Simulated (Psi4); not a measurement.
## Run report: C₂H₆Si, geometry relaxation (part 1 of 2)

The run: geometry relaxation of C₂H₆Si, SMILES C=C[SiH3]. Method and program: B3LYP/6-31G**, RKS (Psi4 1.11).

The geometry comes from this level: PBE0-D4/def2-TZVP.

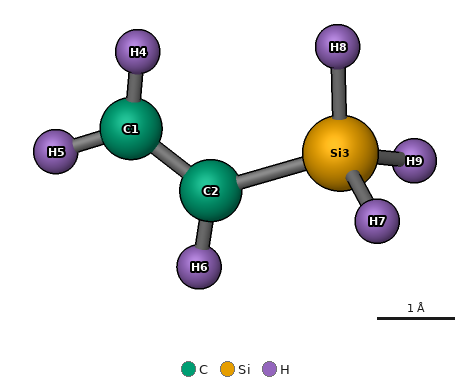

Fig. 1: The input geometry (ball-and-stick view, seen at a tilt; atoms are numbered from 1 in the order of the input). Bond lengths as drawn: C–C 1.33 Å, C–H 1.09 Å, C–Si 1.86 Å and H–Si 1.49 Å.

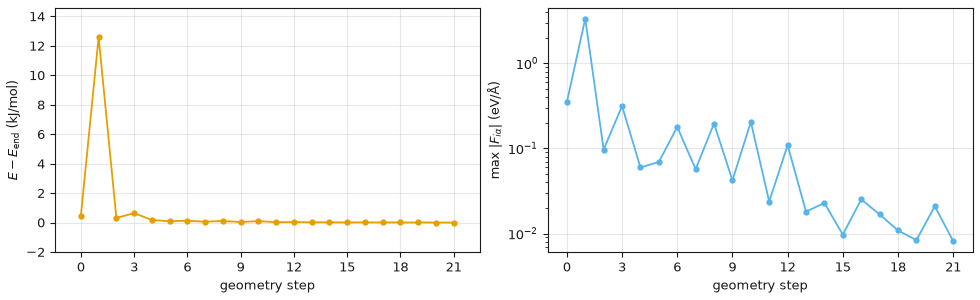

Fig. 2: Progress of the relaxation, step by step (steps are counted from 0).

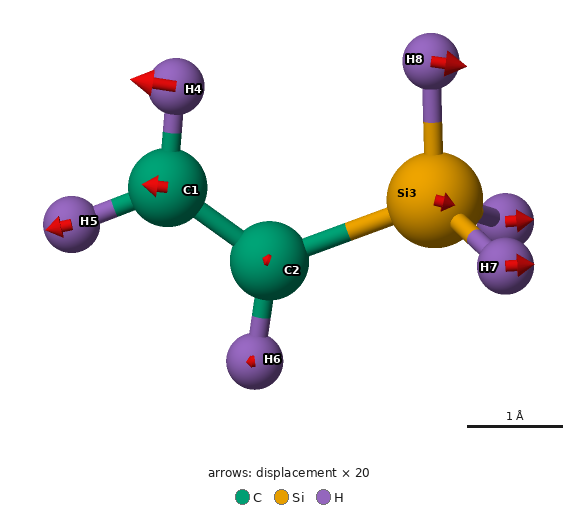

Fig. 3: The starting structure with the displacements as red arrows, magnified 20 times (ball-and-stick view, seen at an oblique angle). The two geometries are laid on each other by the best rigid fit. After 21 geometry steps the energy has fallen by 0.46 kJ/mol. Largest force component: 0.35 eV/Å at the start, 0.0081 eV/Å at the end. The largest move after the best rigid fit is that of H4, 0.025 Å. By element the largest moves are H 0.025 Å, C 0.014 Å, Si 0.011 Å. Distances before and after: C2–Si3 1.859 → 1.871 Å, C1–C2 1.330 → 1.338 Å. (Atoms are counted from 1 in the order of the input.)

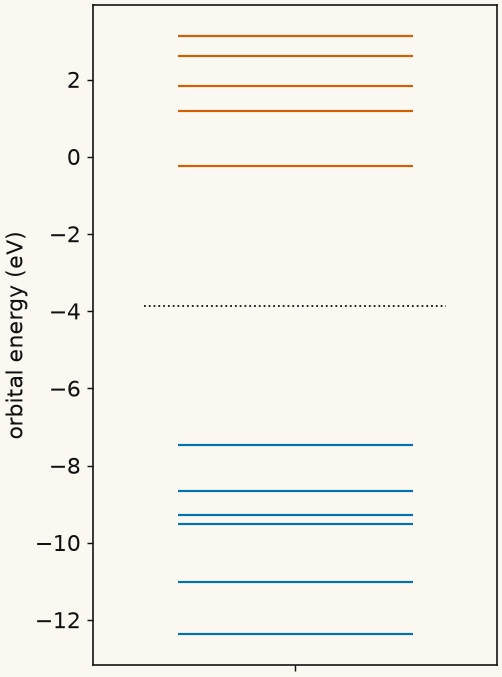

Fig. 4: Orbital energies near the frontier; the dotted line parts filled from empty levels, and levels within 0.02 eV of each other stand side by side. Highest filled −7.46 eV, lowest empty −0.25 eV, 7.21 eV apart.

These pictures come from the run below.

**Input (run_ase.py)**
```python
import numpy as np
from ase.calculators.psi4 import Psi4
from ase.io import read
from ase.optimize import BFGSLineSearch

atoms = read('c2h6si.xyz')
calc = Psi4(atoms=atoms, method='b3lyp', basis='6-31G**', memory='1600MB', num_threads=1, charge=0, multiplicity=1, label='c2h6si', reference='rks')
atoms.calc = calc

opt = BFGSLineSearch(atoms)
done = opt.run(fmax=0.01, steps=40)
print('converged:', done)
for s, p in zip(atoms.symbols, atoms.positions):
    print(f'{s:2s} {p[0]:12.6f} {p[1]:12.6f} {p[2]:12.6f}')
```

**File c2h6si.xyz**
```
9
C2H6Si
C     -0.713700     0.870200    -1.048300
C     -0.071300     0.712500     0.105600
Si     0.560600    -0.932000     0.700100
H     -0.905700     0.033000    -1.713900
H     -1.076700     1.838600    -1.381500
H      0.089400     1.592000     0.727600
H      2.035800    -0.893900     0.893800
H      0.223400    -1.972400    -0.307300
H     -0.053200    -1.294300     2.006700
```

Command:
```bash
python run_ase.py
```

**Log**
```
gradient() will perform analytic gradient computation.

   => Loading Basis Set <=

    Name: 6-31G**
    Role: ORBITAL
    Keyword: BASIS

         ---------------------------------------------------------
                                   SCF
                              RKS Reference
                        1 Threads,   1525 MiB Core
         ---------------------------------------------------------

  ==> Geometry <==

    Molecular point group: c1
    Full point group: C1

    Geometry (in Angstrom), charge = 0, multiplicity = 1:

       Center              X                  Y                   Z               Mass
    ------------   -----------------  -----------------  -----------------  -----------------
         C           -0.834519164402     1.013219078950    -1.205364543995    12.000000000000
         C           -0.187460682992     0.848705091143    -0.045602497640    12.000000000000
         SI           0.451671603452    -0.802488785671     0.560281592457    27.976926534650
         H           -1.031895034250     0.181641200353    -1.878643803454     1.007825032230
         H           -1.196506304445     1.985130439472    -1.535408975306     1.007825032230
         H           -0.026488799998     1.730215180560     0.577181735548     1.007825032230
         H            1.927405258227    -0.770501777142     0.754666996423     1.007825032230
         H            0.118329014620    -1.848566899113    -0.442444032122     1.007825032230
         H           -0.160576068677    -1.170677544816     1.866446079501     1.007825032230

  Running in c1 symmetry.

  Rotational constants: A =      1.14788  B =      0.17340  C =      0.15888 [cm^-1]
  Rotational constants: A =  34412.55719  B =   5198.32299  C =   4763.02572 [MHz]
  Nuclear repulsion =   97.806066051931623

  Charge       = 0
  Multiplicity = 1
  Electrons    = 32
  Nalpha       = 16
  Nbeta        = 16

  ==> Algorithm <==

  SCF Algorithm Type is DF.
  DIIS enabled.
  MOM disabled.
  Fractional occupation disabled.
  Guess Type is SAD.
  Energy threshold   = 1.00e-08
  Density threshold  = 1.00e-08
  Integral threshold = 1.00e-12

  ==> Primary Basis <==

  Basis Set: 6-31G**
    Blend: 6-31G**
    Number of shells: 38
    Number of basis functions: 79
    Number of Cartesian functions: 79
    Spherical Harmonics?: false
    Max angular momentum: 2

  ==> DFT Potential <==

   => LibXC <=

    Version 7.1.2

   => Composite Functional: B3LYP <=

    B3LYP Hyb-GGA Exchange-Correlation Functional

    Deriv               =              1
    GGA                 =           TRUE
    Meta                =          FALSE

    Exchange Hybrid     =           TRUE
    MP2 Hybrid          =          FALSE

   => Exchange Functionals <=

    0.0800   Slater exchange
    0.7200         Becke 88

   => Exact (HF) Exchange <=

    0.2000               HF

   => Correlation Functionals <=

    0.1900   Vosko, Wilk & Nusair (VWN5_RPA)
    0.8100   Lee, Yang & Parr

   => LibXC Density Thresholds  <==

    XC_HYB_GGA_XC_B3LYP:  1.00E-15

   => Molecular Quadrature <=

    Radial Scheme          =       TREUTLER
    Pruning Scheme         =           NONE
    Nuclear Scheme         =       TREUTLER

    Blocking Scheme        =         OCTREE
    BS radius alpha        =              1
    Pruning alpha          =              1
    Radial Points          =             75
    Spherical Points       =            302
    Total Points           =         194833
    Total Blocks           =           1517
    Max Points             =            255
    Max Functions          =             79
    Weights Tolerance      =       1.00E-15

   => Loading Basis Set <=

    Name: (6-31G** AUX)
    Role: JKFIT
    Keyword: DF_BASIS_SCF

  ==> Integral Setup <==

  DFHelper Memory: AOs need 0.023 GiB; user supplied 0.765 GiB.
  SCF_SUBTYPE=INCORE selected. In-core MEM_DF algorithm will be used.
  Using in-core AOs.

  ==> MemDFJK: Density-Fitted J/K Matrices <==

    J tasked:                   Yes
    K tasked:                   Yes
    wK tasked:                   No
    Memory [MiB]:               782
    Algorithm:                 Core
    Schwarz Cutoff:           1E-12
    Mask sparsity (%):       2.6919
    Fitting Condition:        1E-10

   => Auxiliary Basis Set <=

  Basis Set: (6-31G** AUX)
    Blend: CC-PVDZ-JKFIT
    Number of shells: 138
    Number of basis functions: 442
    Number of Cartesian functions: 442
    Spherical Harmonics?: false
    Max angular momentum: 3

  Cached 100.0% of DFT collocation blocks in 0.353 [GiB].

  Minimum eigenvalue in the overlap matrix is 5.9892349115E-03.
  Reciprocal condition number of the overlap matrix is 9.1420939723E-04.
    Using symmetric orthogonalization.

  ==> Pre-Iterations <==

  SCF Guess: Superposition of Atomic Densities via on-the-fly atomic UHF (no occupation information).

   -------------------------
    Irrep   Nso     Nmo
   -------------------------
     A         79      79
   -------------------------
    Total      79      79
   -------------------------

  ==> Iterations <==

                           Total Energy        Delta E     RMS |[F,P]|

   @DF-RKS iter SAD:  -368.64950748803994   -3.68650e+02   0.00000e+00
   @DF-RKS iter   1:  -369.08899392255279   -4.39486e-01   7.46572e-03 ADIIS/DIIS
   @DF-RKS iter   2:  -369.01702845156876    7.19655e-02   8.60754e-03 ADIIS/DIIS
   @DF-RKS iter   3:  -369.28957590514619   -2.72547e-01   9.09246e-04 ADIIS/DIIS
   @DF-RKS iter   4:  -369.29117778936450   -1.60188e-03   6.41392e-04 ADIIS/DIIS
   @DF-RKS iter   5:  -369.29245004345961   -1.27225e-03   1.43165e-04 ADIIS/DIIS
   @DF-RKS iter   6:  -369.29253132127292   -8.12778e-05   1.67976e-05 DIIS
   @DF-RKS iter   7:  -369.29253251743160   -1.19616e-06   1.51630e-06 DIIS
   @DF-RKS iter   8:  -369.29253252663472   -9.20312e-09   3.53091e-07 DIIS
   @DF-RKS iter   9:  -369.29253252714864   -5.13921e-10   7.07848e-08 DIIS
   @DF-RKS iter  10:  -369.29253252717137   -2.27374e-11   9.68156e-09 DIIS
  Energy and wave function converged.

  ==> Post-Iterations <==

   Electrons on quadrature grid:
      Ntotal   =   32.0000057004 ; deviation = 5.700e-06

    Orbital Energies [Eh]
    ---------------------

    Doubly Occupied:

       1A    -66.123300     2A    -10.198355     3A    -10.185595
       4A     -5.275346     5A     -3.633817     6A     -3.633565
       7A     -3.633266     8A     -0.762791     9A     -0.588176
      10A     -0.521203    11A     -0.454729    12A     -0.404402
      13A     -0.349704    14A     -0.341132    15A     -0.317872
      16A     -0.274182

    Virtual:

      17A     -0.009106    18A      0.043572    19A      0.067751
      20A      0.096375    21A      0.115027    22A      0.134670
      23A      0.150382    24A      0.202724    25A      0.228822
      26A      0.237791    27A      0.250726    28A      0.337092
      29A      0.361265    30A      0.454687    31A      0.541934
      32A      0.543193    33A      0.579976    34A      0.655420
      35A      0.670990    36A      0.696891    37A      0.712631
      38A      0.777011    39A      0.823880    40A      0.850866
      41A      0.870334    42A      0.890986    43A      0.924868
      44A      1.079291    45A      1.098374    46A      1.140104
      47A      1.148061    48A      1.283443    49A      1.385584
      50A      1.436085    51A      1.662909    52A      1.857144
      53A      1.888028    54A      1.986348    55A      1.989582
      56A      2.067737    57A      2.079968    58A      2.082138
      59A      2.119244    60A      2.174945    61A      2.205193
      62A      2.231078    63A      2.237294    64A      2.404524
      65A      2.416340    66A      2.499412    67A      2.548257
      68A      2.589757    69A      2.624824    70A      2.745252
      71A      2.776733    72A      2.781626    73A      2.952187
      74A      3.070345    75A      3.232448    76A      3.402134
      77A      3.592870    78A      4.207196    79A      4.441566

    Final Occupation by Irrep:
              A
    DOCC [    16 ]
    NA   [    16 ]
    NB   [    16 ]

  @DF-RKS Final Energy:  -369.29253252717137

   => Energetics <=

    Nuclear Repulsion Energy =             97.8060660519316230
    One-Electron Energy =                -701.1895301639546005
    Two-Electron Energy =                 261.5153722535919201
    DFT Exchange-Correlation Energy =     -27.4244406687404023
    Empirical Dispersion Energy =           0.0000000000000000
    VV10 Nonlocal Energy =                  0.0000000000000000
    Total Energy =                       -369.2925325271713746

Computation Completed

Properties will be evaluated at   0.000000,   0.000000,   0.000000 [a0]

Properties computed using the SCF density matrix

 Multipole Moments:

 ------------------------------------------------------------------------------------
     Multipole            Electronic (a.u.)      Nuclear  (a.u.)        Total (a.u.)
 ------------------------------------------------------------------------------------

 L = 1.  Multiply by 2.5417464519 to convert [e a0] to [Debye]
 Dipole X            :          0.2228652           -0.3367654           -0.1139002
 Dipole Y            :          0.1635204            0.0830395            0.2465599
 Dipole Z            :          0.4795749           -0.6048294           -0.1252545
 Magnitude           :                                                    0.2990882

 ------------------------------------------------------------------------------------

	total time  =          5 seconds =       0.08 minutes

         ------------------------------------------------------------
                                   SCF GRAD
         ------------------------------------------------------------

  ==> Geometry <==

    Molecular point group: c1
    Full point group: C1

    Geometry (in Angstrom), charge = 0, multiplicity = 1:

       Center              X                  Y                   Z               Mass
    ------------   -----------------  -----------------  -----------------  -----------------
         C           -0.834519164402     1.013219078950    -1.205364543995    12.000000000000
         C           -0.187460682992     0.848705091143    -0.045602497640    12.000000000000
         SI           0.451671603452    -0.802488785671     0.560281592457    27.976926534650
         H           -1.031895034250     0.181641200353    -1.878643803454     1.007825032230
         H           -1.196506304445     1.985130439472    -1.535408975306     1.007825032230
         H           -0.026488799998     1.730215180560     0.577181735548     1.007825032230
         H            1.927405258227    -0.770501777142     0.754666996423     1.007825032230
         H            0.118329014620    -1.848566899113    -0.442444032122     1.007825032230
         H           -0.160576068677    -1.170677544816     1.866446079501     1.007825032230

  Nuclear repulsion =   97.806066051931623

  ==> Basis Set <==

  Basis Set: 6-31G**
    Blend: 6-31G**
    Number of shells: 38
    Number of basis functions: 79
    Number of Cartesian functions: 79
    Spherical Harmonics?: false
    Max angular momentum: 2

  ==> DFJKGrad: Density-Fitted SCF Gradients <==

    Gradient:                    1
    J tasked:                  Yes
    K tasked:                  Yes
    wK tasked:                  No
    Integrals threads:           1
    Memory [MiB]:             1144
    Schwarz Cutoff:          1E-12
    Fitting Condition:       1E-10

   => Auxiliary Basis Set <=

  Basis Set: (6-31G** AUX)
    Blend: CC-PVDZ-JKFIT
    Number of shells: 138
    Number of basis functions: 442
    Number of Cartesian functions: 442
    Spherical Harmonics?: false
    Max angular momentum: 3

  ==> DFT Potential <==

   => LibXC <=

    Version 7.1.2

   => Composite Functional: B3LYP <=

    B3LYP Hyb-GGA Exchange-Correlation Functional

    Deriv               =              1
    GGA                 =           TRUE
    Meta                =          FALSE

    Exchange Hybrid     =           TRUE
    MP2 Hybrid          =          FALSE

   => Exchange Functionals <=

    0.0800   Slater exchange
    0.7200         Becke 88

   => Exact (HF) Exchange <=

    0.2000               HF

   => Correlation Functionals <=

    0.1900   Vosko, Wilk & Nusair (VWN5_RPA)
    0.8100   Lee, Yang & Parr

   => LibXC Density Thresholds  <==

    XC_HYB_GGA_XC_B3LYP:  1.00E-15

   => Molecular Quadrature <=

    Radial Scheme          =       TREUTLER
    Pruning Scheme         =           NONE
    Nuclear Scheme         =       TREUTLER

    Blocking Scheme        =         OCTREE
    BS radius alpha        =              1
    Pruning alpha          =              1
    Radial Points          =             75
    Spherical Points       =            302
    Total Points           =         194833
    Total Blocks           =           1517
    Max Points             =            255
    Max Functions          =             79
    Weights Tolerance      =       1.00E-15

  -Total Gradient:
     Atom            X                  Y                   Z
    ------   -----------------  -----------------  -----------------
       1       -0.000009328194    -0.000030827526    -0.000030154529
       2       -0.000021931762     0.000001143010    -0.000040584465
       3        0.000012755748    -0.000048105539     0.000031721736
       4       -0.000009205831     0.000013695448    -0.000018408872
       5        0.000038388538    -0.000056790789     0.000051337754
       6       -0.000008171057     0.000000162490    -0.000009707411
       7        0.000024317713    -0.000010559546     0.000010451107
       8       -0.000029197214     0.000158487640     0.000005485425
       9        0.000008196614    -0.000011391530     0.000016334455

	total time  =          2 seconds =       0.03 minutes
```

**Standard output**
```
Step[ FC]     Time          Energy          fmax
BFGSLineSearch:    0[  0] 00:26:15   -10048.956890       0.4086
BFGSLineSearch:    1[  2] 00:26:39   -10048.958447       0.1428
BFGSLineSearch:    2[  4] 00:27:03   -10048.959860       0.0765
BFGSLineSearch:    3[  5] 00:27:15   -10048.960758       0.0794
BFGSLineSearch:    4[  7] 00:27:39   -10048.961110       0.0580
BFGSLineSearch:    5[  9] 00:28:03   -10048.961335       0.0479
BFGSLineSearch:    6[ 11] 00:28:27   -10048.961428       0.0258
BFGSLineSearch:    7[ 13] 00:28:51   -10048.961465       0.0244
BFGSLineSearch:    8[ 15] 00:29:15   -10048.961529       0.0125
BFGSLineSearch:    9[ 16] 00:29:27   -10048.961551       0.0273
BFGSLineSearch:   10[ 18] 00:29:51   -10048.961587       0.0132
BFGSLineSearch:   11[ 20] 00:30:15   -10048.961630       0.0226
BFGSLineSearch:   12[ 21] 00:30:27   -10048.961659       0.0083
converged: True
C     -0.720300     0.878282    -1.057594
C     -0.073241     0.713768     0.102168
Si     0.565891    -0.937425     0.708053
H     -0.917675     0.046705    -1.730873
H     -1.082287     1.850194    -1.387638
H      0.087731     1.595279     0.724953
H      2.041625    -0.905438     0.902438
H      0.232549    -1.983504    -0.294673
H     -0.046356    -1.305614     2.014217
```

Timing: the Psi4 run behind this (9 atoms in its input) took 4.4 min (wall time) on one thread of Intel Xeon Platinum 8259CL (Skylake/Cascade Lake). The host was shared with other jobs.
